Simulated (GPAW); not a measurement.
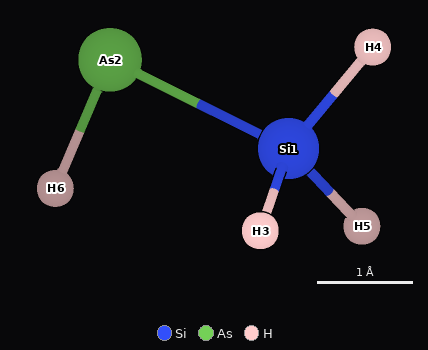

Fig. 1: The structure as given in the input (ball-and-stick view, seen at a tilt; atoms are numbered from 1 in the order of the input). Bond lengths as drawn: As–H 1.51 Å, As–Si 2.30 Å and H–Si 1.47 Å.

# Run report: SiAsH₄, property calculation

System: SiAsH₄, multiplicity 2, SMILES [SiH3][AsH].
Method: PBE/real-space grid, UKS, scalar-relativistic datasets (GPAW 26.7.0).

The geometry comes from this level: GFN2-xTB.

The program's output
```
__  _  _
 | _ |_)|_||  |
 |__||  | ||/\| - 26.7.0

units:  Angstrom and eV
cores:  1
OpenMP: False

Versions:
  Python: 3.12.14
  ASE:    3.29.0
  Numpy:  2.5.5
  Scipy:  1.18.1
  Libxc:  7.0.0

        _gpaw.cpython-312-aarch64-linux-gnu.so

Input parameters:
  mode=FD(),
  h=0.18,
  maxiter=150,
  occupations=Occupations(name='fermi-dirac', width=0.0, fixmagmom=True),
  symmetry=Symmetry(point_group=False, time_reversal=False),
  xc=XC(name='PBE')

Diagonalizing LCAO Hamiltonian
Converting LCAO to fd mode
        .---------------------------.
       /|                           |
      / |                           |
     /  |                           |
    /   |                           |
   /    |                           |
  /     |                           |
 *      |                           |
 |      |             H             |
 |      |            As             |
 |      |                           |
 |      |       H                   |
 |      |          Si               |
 |      |         H  H              |
 |      |                           |
 |      .---------------------------.
 |     /                           /
 |    /                           /
 |   /                           /
 |  /                           /
 | /                           /
 |/                           /
 *---------------------------*

Atoms  # Å, Bohr magnetons
|   | symbol |        x |        y |        z |    initial magnetic moments |
|---|--------|----------|----------|----------|-----------------------------|
| 0 |     Si | 5.856890 | 5.905990 | 5.568350 | ( 0.0000,  0.0000,  0.5000) |
| 1 |     As | 6.911050 | 6.029910 | 7.607670 | ( 0.0000,  0.0000,  0.5000) |
| 2 |      H | 4.500000 | 6.470440 | 5.583850 | ( 0.0000,  0.0000,  0.0000) |
| 3 |      H | 5.738370 | 4.500000 | 5.168770 | ( 0.0000,  0.0000,  0.0000) |
| 4 |      H | 6.584180 | 6.604930 | 4.500000 | ( 0.0000,  0.0000,  0.0000) |
| 5 |      H | 6.841510 | 7.539390 | 7.621650 | ( 0.0000,  0.0000,  0.0000) |

Unit cell  # Å
| periodic |         x |         y |         z |   lengths |    angles |
|----------|-----------|-----------|-----------|-----------|-----------|
|       no | 11.411050 |  0.000000 |  0.000000 | 11.411050 | 90.000000 |
|       no |  0.000000 | 12.039390 |  0.000000 | 12.039390 | 90.000000 |
|       no |  0.000000 |  0.000000 | 12.121650 | 12.121650 | 90.000000 |

Number of symmetries: 1
Symmetry operations  # r_c * U_cc + t_c -> r_c
|   | kind |            matrix            |
|---|------|------------------------------|
| 0 |  E   |  1, 0, 0,  0, 1, 0,  0, 0, 1 |

BZ-sampling:
  Number of BZ points: 1
  Number of IBZ points: 1

  Monkhorst-Pack size: [1, 1, 1]
  Monkhorst-Pack shift: [0, 0, 0]

K-points  # in reciprocal-cell coordinates
|   |                                coordinates |     weight |
|---|--------------------------------------------|------------|
| 0 | (  0.00000000,   0.00000000,   0.00000000) | 1.00000000 |

Uniform wave function grid shape: (np.int64(63), np.int64(67), np.int64(67))
Spin-components: 2 (collinear spins)
Bands:           12
Projectors:      22
Spin-degeneracy: 1
Datatype:        float64

  Storage: CPU
  Wave functions: 54_298_944 bytes (54_298_944 per core)

Parallelization:
  kpt:    1
  domain: 1
  band:   1

Density:
  Valence electrons: 13.0
  Components: 2
  Grid points: [64 68 68]
  Charge: 0.0  # |e|

Potential:
  Grid points: [64 68 68]

species:
  Si:
    name:    Silicon
    Z:       14.0
    valence: 4
    core:    10
    charge:  0.0  # [|e|]
    file:    Si.PBE.gz
    compensation charges:
      type: gauss
      rc: 0.33  # [Å]
      lmax: 2
    cutoffs:
      filter: 1.86  # [Å]
      core: 2.06  # [Å]
    projectors
    | kind |    occ | energy [eV] | rcut [Å] |
    |------|--------|-------------|----------|
    |   3s |  2.000 |     -10.812 |    1.058 |
    |   3p |  2.000 |      -4.081 |    1.058 |
    |    s |        |      16.399 |    1.058 |
    |    p |        |      23.130 |    1.058 |
    |    d |        |       0.000 |    1.058 |

    Using partial waves for Si as LCAO basis

  As:
    name:    Arsenic
    Z:       33.0
    valence: 5
    core:    28
    charge:  0.0  # [|e|]
    file:    As.PBE.gz
    compensation charges:
      type: gauss
      rc: 0.33  # [Å]
      lmax: 2
    cutoffs:
      filter: 1.87  # [Å]
      core: 2.96  # [Å]
    projectors
    | kind |    occ | energy [eV] | rcut [Å] |
    |------|--------|-------------|----------|
    |   4s |  2.000 |     -14.487 |    1.058 |
    |   4p |  3.000 |      -5.196 |    1.058 |
    |    s |        |      12.725 |    1.058 |
    |    p |        |      22.016 |    1.058 |
    |    d |        |       0.000 |    1.058 |

    Using partial waves for As as LCAO basis

  H:
    name:    Hydrogen
    Z:       1.0
    valence: 1
    core:    0
    charge:  0.0  # [|e|]
    file:    H.PBE.gz
    compensation charges:
      type: gauss
      rc: 0.15  # [Å]
      lmax: 2
    cutoffs:
      filter: 0.85  # [Å]
      core: 0.53  # [Å]
    projectors
    | kind |    occ | energy [eV] | rcut [Å] |
    |------|--------|-------------|----------|
    |   1s |  1.000 |      -6.494 |    0.476 |
    |    s |        |      20.717 |    0.476 |
    |    p |        |       0.000 |    0.476 |

    Using partial waves for H as LCAO basis

Reference energy: -69439.278499  # eV

eigensolver:
  PPCG
  Converge bands: occupied
  niter=2

density mixing:
  MSR1-Mixer
  Pratt-step length: 0.05
  Maximum mixing coefficient: 0.75
  Old densities: 10
  SVD Regularization: 0.005
  Good broyden scale: 1.0
  Trust region scale: 1.0
  Backstep threshold: 4.0
  History deletion threshold: 6.0
  Fourier metric: weight=20.0, sigma=0.015

occupation numbers:
  Fixed magnetic moment: 1.000
  # Zero width

FastPoissonSolver using
    Stencil: 6*3+1=19 point O(h^6) finite-difference Laplacian
    FFT axes: []
    FST axes: [np.int64(0), np.int64(1), np.int64(2)]

xc functional:
  name: PBE with 2 nearest neighbor stencil
interpolation: tri-quintic # 5. degree polynomial

Initialization done in: 3.964 s

convergence criteria:
- Maximum [total energy] change in last 3 cyles: 0.0005 eV / valence electron
- Maximum integral of absolute [dens]ity change: 0.0001 electrons / valence electron
- Maximum integral of absolute [eigenst]ate change: 4e-08 eV^2 / valence electron
maximum number of iterations: 150

SCF iterations
|iter     |     time |      energy | eigst |  dens |  magmom |
|---------|----------|-------------|-------|-------|---------|
|iter:   1| 00:00:06 |  -23.176520 | +1.11 |       |  +0.9930|
|iter:   2| 00:00:10 |  -23.086331 | -0.08 | -0.51 |  +0.9934|
|iter:   3| 00:00:14 |  -22.106428 | +0.24 | -0.53 |  +0.9982|
|iter:   4| 00:00:17 |  -22.119080 | -0.52 | -1.12 |  +0.9993|
|iter:   5| 00:00:21 |  -22.129331 | -1.54 | -1.51 |  +0.9997|
|iter:   6| 00:00:25 |  -22.132460 | -2.05 | -1.83 |  +1.0000|
|iter:   7| 00:00:29 |  -22.132710c| -2.90 | -2.42 |  +1.0000|
|iter:   8| 00:00:32 |  -22.132749c| -3.57 | -2.87 |  +1.0000|
|iter:   9| 00:00:36 |  -22.132757c| -4.21 | -3.31 |  +1.0000|
|iter:  10| 00:00:40 |  -22.132758c| -4.81 | -3.71 |  +1.0000|
|iter:  11| 00:00:44 |  -22.132759c| -5.51 | -4.20c|  +1.0000|
|iter:  12| 00:00:48 |  -22.132759c| -6.10 | -4.50c|  +1.0000|
|iter:  13| 00:00:52 |  -22.132759c| -6.80 | -5.08c|  +1.0000|
|iter:  14| 00:00:56 |  -22.132759c| -7.42c| -5.42c|  +1.0000|

Converged in 14 steps
SCF loop duration: 51.601 s (3.686 s/step)
Energy contributions relative to reference atoms: (reference = -69439.278499)

Energy contributions:
  Kinetic:          35.504906
  Coulomb:         -36.620003
  Zero:             -0.054734
  External:          0.000000
  Xc:              -20.962927
  Entropy:           0.000000
  Spinorbit:         0.000000
  ----------------------------
  Free energy:     -22.132759
  Extrapolated:    -22.132759

dipole moment: (0.000108, 0.048184, 0.003024)  # |e|*Ang

Total magnetic moment: (0.000000, 0.000000, 1.000000)

Local magnetic moments
|        x |        y |         z |
|----------|----------|-----------|
| 0.000000 | 0.000000 | -0.004338 |  # Si   0
| 0.000000 | 0.000000 |  0.331225 |  # As   1
| 0.000000 | 0.000000 |  0.010600 |  # H    2
| 0.000000 | 0.000000 | -0.000339 |  # H    3
| 0.000000 | 0.000000 |  0.010316 |  # H    4
| 0.000000 | 0.000000 | -0.006325 |  # H    5

Fermi levels: -2.647, -5.105
Eigenvalues  # (at kpt = [0.000, 0.000, 0.000])
| band index |      eig [eV] | occ [0-1] |      eig [eV] | occ [0-1] |
|------------|---------------|-----------|---------------|-----------|
|          0 |       -16.178 |     1.000 |       -15.652 |     1.000 |
|          1 |       -12.939 |     1.000 |       -12.818 |     1.000 |
|          2 |        -9.081 |     1.000 |        -8.961 |     1.000 |
|          3 |        -8.714 |     1.000 |        -8.581 |     1.000 |
|          4 |        -8.129 |     1.000 |        -8.027 |     1.000 |
|          5 |        -6.981 |     1.000 |        -6.725 |     1.000 |
|          6 |        -5.800 |     1.000 |        -4.411 |     0.000 |
|          7 |        -0.883 |     0.000 |        -0.745 |     0.000 |
|          8 |        -0.727 |     0.000 |        -0.613 |     0.000 |
|          9 |         0.026 |     0.000 |         0.088 |     0.000 |
|         10 |         0.068 |     0.000 |         0.204 |     0.000 |
|         11 |         0.099 |     0.000 |         0.277 |     0.000 |

Gap: 3.528 eV
Transition (v -> c):
  (s=1, k=0, n=6, [0.00, 0.00, 0.00]) -> (s=0, k=0, n=7, [0.00, 0.00, 0.00])
No difference between direct/indirect transitions
vacuum-level: 0.000  # V
Energy: -22.13276 eV

Forces  # eV/Ang
|        x |        y |        z |
|----------|----------|----------|
| -0.21960 |  0.03300 | -0.41334 |  # Si   0
|  0.44897 | -0.60109 |  0.79665 |  # As   1
| -0.50850 |  0.22753 |  0.09430 |  # H    2
| -0.01485 | -0.56336 | -0.08804 |  # H    3
|  0.35330 |  0.28367 | -0.35601 |  # H    4
| -0.06097 |  0.60179 | -0.05044 |  # H    5

Force computation time: 0.168  # s
Forces (eV/Ang)
Si   -0.2196    0.0330   -0.4133
As    0.4490   -0.6011    0.7967
H    -0.5085    0.2275    0.0943
H    -0.0149   -0.5634   -0.0880
H     0.3533    0.2837   -0.3560
H    -0.0610    0.6018   -0.0504
Dipole = 0.232 D
Moments: [-0.004  0.331  0.011 -0.     0.01  -0.006]
```

This output came from the following input.

Input file (mol.py)
```python
import numpy as np
from ase.io import read
from ase.units import Debye
from gpaw import GPAW

# Structure
system = read('mol.xyz')
system.center(vacuum=4.5)
system.set_initial_magnetic_moments([0.5, 0.5, 0.0, 0.0, 0.0, 0.0])

# Ground state
gpaw_calc = GPAW(mode='fd',
                 xc='PBE',
                 occupations={'name': 'fermi-dirac', 'width': 0.0, 'fixmagmom': True},
                 maxiter=150,
                 h=0.18,
                 symmetry='off',
                 txt='-')
system.calc = gpaw_calc

energy = system.get_potential_energy()
print(f'Energy: {energy:.5f} eV')
forces = system.get_forces()
print('Forces (eV/Ang)')
for symbol, f in zip(system.symbols, forces):
    print(f'{symbol:2} {f[0]:9.4f} {f[1]:9.4f} {f[2]:9.4f}')
dipole = system.get_dipole_moment() / Debye
print(f'Dipole = {np.linalg.norm(dipole):.3f} D')
print('Moments:', system.get_magnetic_moments().round(3))
```

File mol.xyz
```
6

Si    -0.215110    -0.269120    -0.440030
As     0.839050    -0.145200     1.599290
H     -1.572000     0.295330    -0.424530
H     -0.333630    -1.675110    -0.839610
H      0.512180     0.429820    -1.508380
H      0.769510     1.364280     1.613270
```

Launched with:
```bash
python mol.py
```

Summary

```csv
quantity,value
outcome,converged
energy relative to the program's reference atoms,−22.1328 eV
largest force,1.094 eV/Å
dipole moment,0.23 D
hardware,"1 thread of Arm Neoverse N1, 24 GiB of memory available, shared host"
wall time,57 s
peak memory,0.96 GiB
```
